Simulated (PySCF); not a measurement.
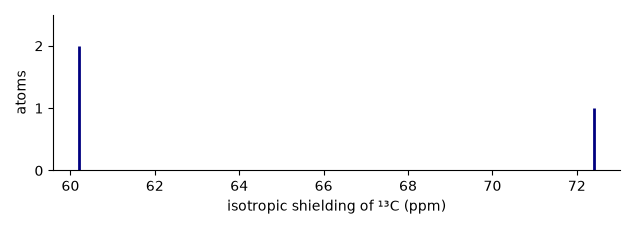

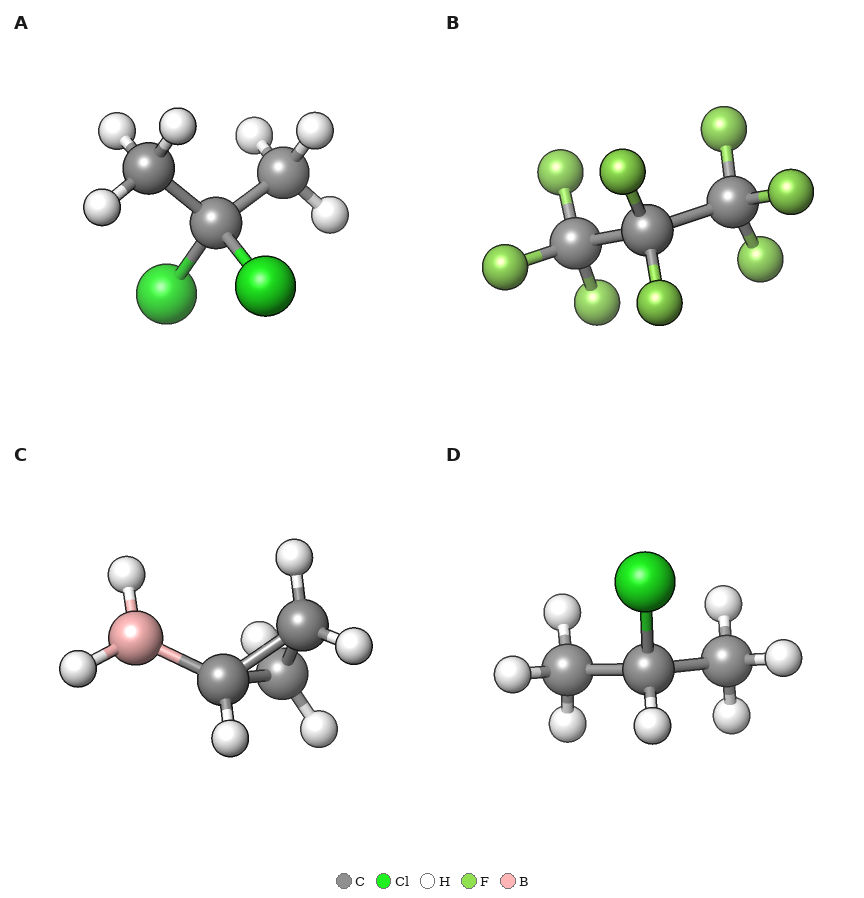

The sticks are computed shieldings of one of the molecules, for one fixed geometry (GFN2-xTB) with near-equal lines merged to their mean. Low shielding means a high chemical shift. Method: GIAO PBE0/pcSseg-1 NMR shielding, non-relativistic, gas phase (PySCF 2.14.0).

**Which molecule gives this pattern?**

B, `FC(F)(F)C(F)(F)C(F)(F)F`. Its 3 C atoms give lines at 60.2 (2 atoms), 72.4 ppm.

The geometry is semi-empirical. Around B such bond lengths and angles can be off by a tenth of an ångström or more and by several degrees, and values that hang on the shape move with them.

Timing: 4 timed runs behind this (PBE0/pcSseg-1 NMR shielding; inputs of 11 atoms) took 6 to 23 s of wall time each, on one thread (processor not recorded).
